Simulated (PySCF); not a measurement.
## Electronic structure of C$_{8}$H$_{8}$Cl$_{2}$La (charge −1) in real space

The calculation's input:

```
mol = gto.M(atom='''
La    -0.00000     0.00000    -0.29890
C      1.78513     0.47846     1.81441
C      0.92921     1.60750     1.74733
C     -0.48169     1.79521     1.73132
C     -1.60262     0.92542     1.79648
C     -1.78513    -0.47846     1.81441
C     -0.92921    -1.60750     1.74733
C      0.48169    -1.79521     1.73132
C      1.60262    -0.92542     1.79648
H      2.84230     0.75736     1.73922
H      1.48100     2.54999     1.65003
H     -0.76783     2.84892     1.63005
H     -2.55265     1.46603     1.71503
H     -2.84230    -0.75736     1.73922
H     -1.48100    -2.54999     1.65003
H      0.76783    -2.84892     1.63005
H      2.55265    -1.46603     1.71503
Cl     2.07858     0.00114    -2.06825
Cl    -2.07858    -0.00114    -2.06825''',
    basis={'La': 'lcecp-1-SVP', 'C': 'def2-SVP', 'H': 'def2-SVP', 'Cl': 'def2-SVP'},
    ecp={'La': 'lcecp-1-SVP'},
    charge=-1, spin=0)
mf = dft.RKS(mol, xc='R2SCAN')
mf.grids.atom_grid = (75, 302)  # f atoms: at least (60, 302), unpruned
mf = mf.density_fit()  # La AutoAux, C def2-universal-JKFIT, H def2-universal-JKFIT, Cl def2-universal-JKFIT
mf.conv_tol = 1e-09; mf.max_cycle = 55
mf.kernel(dm0)
```

Command:

```sh
OMP_NUM_THREADS=4 python run.py
```

Core potentials replace the inner electrons of La.

Computed with RKS r2SCAN, La lcecp-1-SVP with ECP46, C def2-SVP, H def2-SVP, Cl def2-SVP; non-relativistic Hamiltonian with scalar-relativistic core potentials where named; density fitting in PySCF 2.14.0.

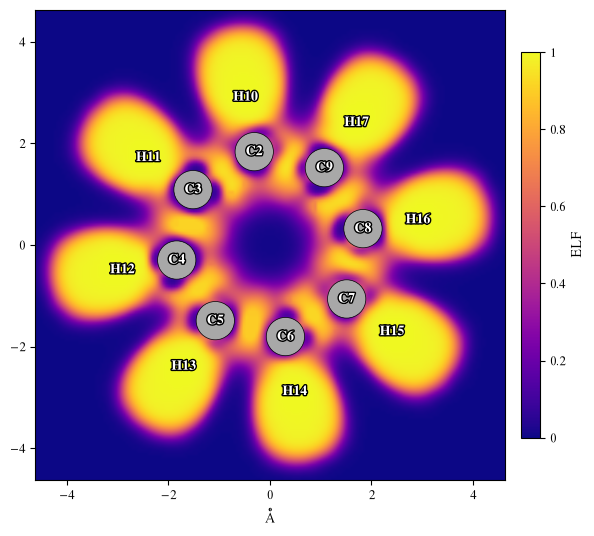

Figure 1. Electron localisation function on the plane of atoms C2, C9 and C8. Grey discs cover the atomic cores.

What does the map show?

Answer. The plane passes through C and H nuclei. C–C (1.42 Å): the ELF peaks at about 0.95 between the atoms: localised, covalent bonding. C–H (1.10 Å): the ELF climbs to about 1 towards the hydrogen, as it does in any bond to H: a covalent bond by its length.

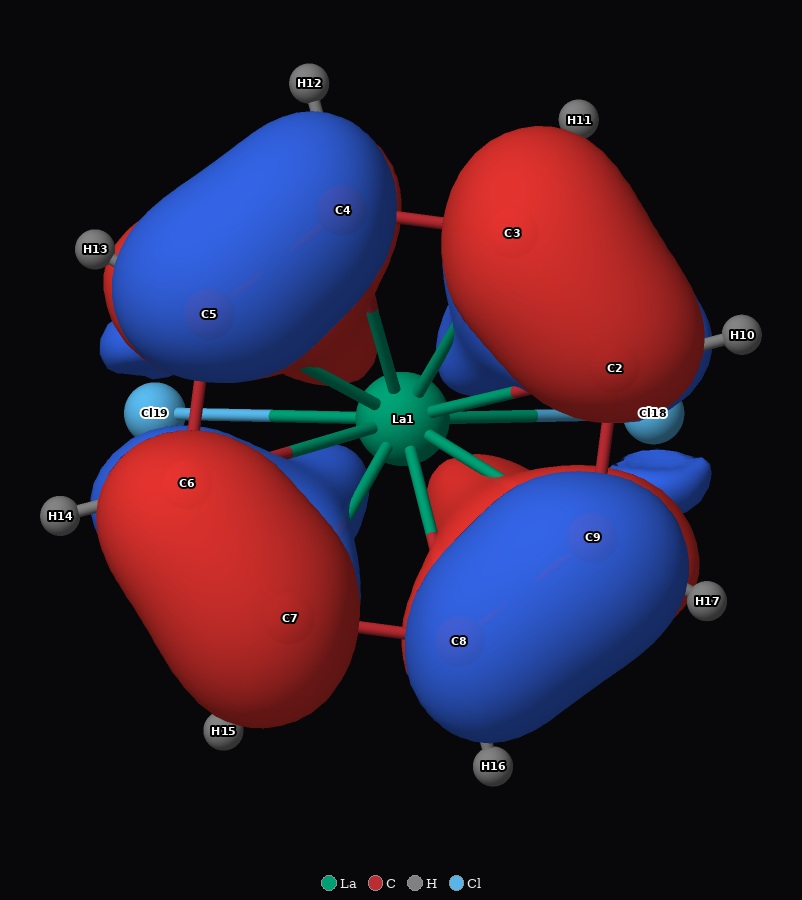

Figure 2. The HOMO−1 at ±0.08 Å⁻³ᐟ² (blue and red are the two phases), seen at a tilt.

Where does this orbital lie, and at what energy?

Answer. Its weight (Hirshfeld) is mainly on La1 (about 10 %), C3 (about 10 %), C7 (about 10 %), C5 (about 10 %), C9 (about 10 %), C8 (about 10 %) and C4 (about 10 %). Its energy is −1.31 eV.

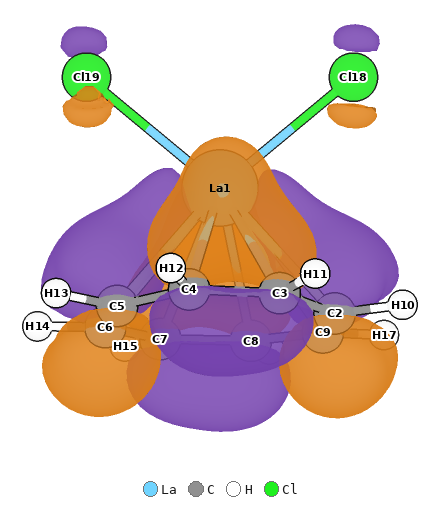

Figure 3. The HOMO at ±0.08 Å⁻³ᐟ² (orange and purple are the two phases), seen from one side.

Where does this orbital lie, and at what energy?

Answer. By Hirshfeld shares it lies mainly on La1 (about 15 %), C2 (about 10 %), C6 (about 10 %), C4 (about 10 %), C8 (about 10 %), C5 (about 10 %) and C9 (about 10 %). Its energy is −1.29 eV.

Run time: the PySCF run behind this (19 atoms in its input) took 27 s of wall time on 4 threads of AMD EPYC 7R13 (Zen 3). The host was shared with other jobs, which can slow a run.
